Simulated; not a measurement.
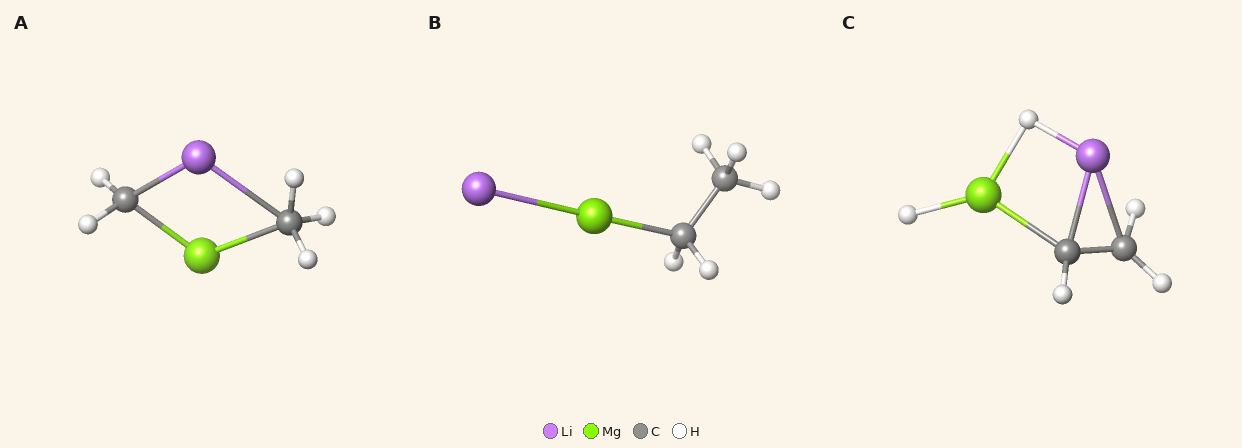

3 stationary structures of one formula. Geometries: PBE-D4/def2-SVP. Electronic energies: PBE-D4/def2-SVP, without zero-point energy. No frequency run is at hand to confirm each as a minimum. Each is one conformer, not always the lowest.

**Which is lowest in energy, and by how much?**

B is lowest; C lies 5.5 kcal/mol above it, A lies 18.0 kcal/mol above it.

Time and hardware: 3 timed runs behind this (inputs of 9 atoms) needed 28 to 77 s of wall time each, on 2 threads of Arm Neoverse V1. The hosts were shared, so the times are rough. The program was a development build.
